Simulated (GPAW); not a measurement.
# TiSe2 (2H monolayer): sheet polarisability, part 2 of 2

Wanted: the sheet polarisability of TiSe2 (2H monolayer), with cost.

GPAW 26.7.0; LDA and many-body steps on it, plane waves.

So far. Step 3 (RPA response): The static value is 10.84. Step 4 (RPA response, local-field cutoff (18×18×1 mesh, 76 …): The static value is 11.60.

## (6) RPA response, scissors (18×18×1 mesh, 76 bands, screening to 50 eV, broadening 0.2 eV)

Level of this step: linear response, RPA, on LDA, plane waves, PAW (GPAW).

The input, run.py:

```python
import json
import numpy as np
from gpaw.mpi import world
from gpaw.response.df import DielectricFunction

df = DielectricFunction('full.gpw',
    ecut=50,
    nbands=76,
    eta=0.2,
    frequencies={'type': 'nonlinear', 'domega0': 0.05, 'omega2': 10.0},
    intraband=False,
    truncation='2D',
    eshift=1.5,
    txt='df.txt')
res = {'optical': {}, 'eels': []}
for d in 'x':
    y0, y = df.get_polarizability(direction=d, xc='RPA', filename=None)
    res['optical'][d] = [y0.real, y0.imag, y.real, y.imag]
res['w'] = df.get_frequencies()
for q_c in []:
    res['eels'].append(df.get_eels_spectrum(q_c=q_c, xc='RPA', filename=None))

if world.rank == 0:
    with open('result.json', 'w') as f:
        json.dump(res, f, default=lambda x: x.tolist())
```

On the command line:

```console
$ mpirun -n 8 gpaw python run.py
```

Numbers of over 12 decimals in the logs are rounded to 6 here.

What it wrote:

```text
Using integrator: PointIntegrator
NonLinearFrequencyDescriptor(from 0.000 to 90.317 eV, 382 points)
Nonperiodic BCs:  [False False  True]
Using integrator: PointIntegrator
NonLinearFrequencyDescriptor(from 0.000 to 90.317 eV, 382 points)
Nonperiodic BCs:  [False False  True]

Calculating chi0 body with:
    Ground state adapter containing:
    Number of spins: 1
    Number of kpoints: 324
    Number of irreducible kpoints: 37
    Number of completely occupied states: 12
    Number of partially occupied states: 12
    Occupied states memory: 4.271484375 M / cpu

[...]
Number of spins: 1
    Number of kpoints: 324
    Number of irreducible kpoints: 37
    Number of completely occupied states: 12
    Number of partially occupied states: 12
    Occupied states memory: 4.271484375 M / cpu

    Linear response parametrization:
    Number of frequency points: 382
    Planewave cutoff: 50.0
    Number of bands: 76
    Number of planewaves: 95
    Broadening (eta): 0.2
Integrating chi0 head and wings.

Symmetries of q_c:
    Direct symmetries (Uq -> q): 12
    Indirect symmetries (TUq -> q): 12
In total 24 allowed symmetries.

  [... matrices ...]
37 groups of equivalent kpoints. 88.580247% reduction.

Integral kind: spectral function wings
```

Elapsed: 8.5 s, on 8 MPI ranks of Arm Neoverse V1, shared host; peak memory 3.1 GiB; 67 s of CPU time.

Numbers from this step:

```yaml
static_polarisability_of_the_sheet_a: 5.696
the_same_without_local_fields: 6.050
```

The static value is 5.70.

The Im polarisability of the sheet has structure finer than the step of the table below, so its rows give means over 2.5 eV, whole bins alone (the curve runs from 0 to 39.8 eV). Peaks (eV: height): xx, no local fields 2.20: 9.56, 5.00: 9.64, 10.60: 2.94; xx, local fields 2.20: 9.03, 5.00: 8.68, 10.60: 2.44.

RPA, broadening 0.2 eV. Table of Im polarisability of the sheet by photon energy; means over each step:

```
photon energy (eV)  xx, no local fields (Å)  xx, local fields (Å)
               2.5                     4.00                  3.84
               5.0                     5.98                  5.52
               7.5                     2.30                  2.27
              10.0                     2.18                  1.85
              12.5                     1.74                  1.42
              15.0                    0.895                 0.802
              17.5                    0.469                 0.516
              20.0                    0.206                 0.342
              22.5                    0.115                 0.197
              25.0                   0.0780                 0.132
              27.5                   0.0565                0.0998
              30.0                   0.0441                0.0860
              32.5                   0.0388                0.0748
              35.0                    0.181                0.0951
              37.5                    0.373                0.0599
```

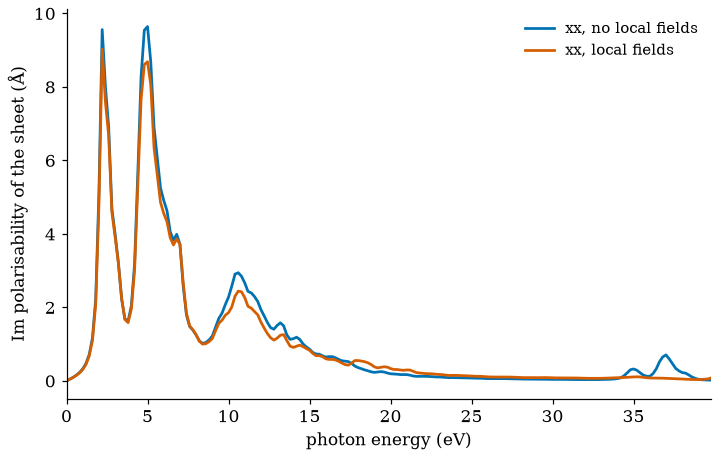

Im polarisability of the sheet against photon energy.

## (7) RPA response, no empty band (18×18×1 mesh, 12 bands, screening to 30 eV, broadening 0.2 eV)

run.py: that of step 6 with these lines changed.

```diff
@@ -6,4 +6,4 @@
 df = DielectricFunction('full.gpw',
-    ecut=50,
-    nbands=76,
+    ecut=30,
+    nbands=12,
     eta=0.2,
@@ -12,3 +12,2 @@
     truncation='2D',
-    eshift=1.5,
     txt='df.txt')
```

On the command line:

```console
$ mpirun -n 8 gpaw python run.py
```

What it wrote:

```text
Using integrator: PointIntegrator
NonLinearFrequencyDescriptor(from 0.000 to 56.337 eV, 339 points)
Nonperiodic BCs:  [False False  True]
Using integrator: PointIntegrator
NonLinearFrequencyDescriptor(from 0.000 to 56.337 eV, 339 points)
Nonperiodic BCs:  [False False  True]

Calculating chi0 body with:
    Ground state adapter containing:
    Number of spins: 1
    Number of kpoints: 324
    Number of irreducible kpoints: 37
    Number of completely occupied states: 12
    Number of partially occupied states: 12
    Occupied states memory: 4.271484375 M / cpu

[...]
Number of spins: 1
    Number of kpoints: 324
    Number of irreducible kpoints: 37
    Number of completely occupied states: 12
    Number of partially occupied states: 12
    Occupied states memory: 4.271484375 M / cpu

    Linear response parametrization:
    Number of frequency points: 339
    Planewave cutoff: 30.0
    Number of bands: 12
    Number of planewaves: 67
    Broadening (eta): 0.2
Integrating chi0 head and wings.

Symmetries of q_c:
    Direct symmetries (Uq -> q): 12
    Indirect symmetries (TUq -> q): 12
In total 24 allowed symmetries.

  [... matrices ...]
37 groups of equivalent kpoints. 88.580247% reduction.

Integral kind: spectral function wings
```

Run time: 4.2 s. Hardware: 8 MPI ranks; peak memory 1.3 GiB.

Numbers from this step:

| Property | Result |
| --- | --- |
| static polarisability of the sheet (Å) | 0 |
| the same without local fields | 0 |

The run ended normally, though the input holds a fault or crude settings.

The fault put into this input: no empty band.

## (8) The runs together

Times are wall times on 8 MPI ranks of Arm Neoverse V1, shared host, good to a factor of about two.

The polarisability of a sheet is α = (ε − 1) L / 4π, with L the height of the cell, and does not depend on L.

```
                                                                                            run  static polarisability (Å)  without local fields   time
                                                                                   RPA response                      10.84                 11.60   50 s
RPA response, local-field cutoff (18×18×1 mesh, 76 bands, screening to 5 eV, broadening 0.2 eV)                      11.60                 11.60   12 s
      RPA response, fewer bands (18×18×1 mesh, 17 bands, screening to 50 eV, broadening 0.2 eV)                      10.24                 10.74  4.9 s
         RPA response, scissors (18×18×1 mesh, 76 bands, screening to 50 eV, broadening 0.2 eV)                       5.70                  6.05  8.5 s
```

## (9) Summary of results

```yaml
rpa_response: static polarisability (Å) 10.84
rpa_response_local_field_cutoff_18x18x1_mesh_76_bands_screening_to_5_ev_broadening_0p2_ev: static polarisability (Å) 11.60
rpa_response_fewer_bands_18x18x1_mesh_17_bands_screening_to_50_ev_broadening_0p2_ev: static polarisability (Å) 10.24
rpa_response_scissors_18x18x1_mesh_76_bands_screening_to_50_ev_broadening_0p2_ev: static polarisability (Å) 5.70
```

What this shows: In the optical limit the electronic static polarisability (Å) is 10.84, against 11.60 without local fields. RPA response, local-field cutoff (18×18×1 mesh, 76 bands, screening to 5 eV, broadening 0.2 eV): static polarisability (Å) = 11.60. RPA response, fewer bands (18×18×1 mesh, 17 bands, screening to 50 eV, broadening 0.2 eV): static polarisability (Å) = 10.24. RPA response, scissors (18×18×1 mesh, 76 bands, screening to 50 eV, broadening 0.2 eV): static polarisability (Å) = 5.70. ε(0) converges slowly with a Γ-centred mesh, and this one is not shown settled. Unless a shift is named, the levels are those of the density functional, and only a kernel with a long-range part can bind an exciton.

[Paths, hosts, dates, memory and timing lines, banners, echoed tables and standing remarks are left out of the program output.]

[Logs are printed without paths, hosts, clocks, repeated set-up lines and the standing remarks that a program may print on its own settings, such as how far it seeks lower states.]

[Runs of the session that timed out or met a known fault of the program may be left out.]

[Hosts, paths, dates, database ids (printed as entryN), source tags and the programs' standing remarks are cut or masked in the printed files.]
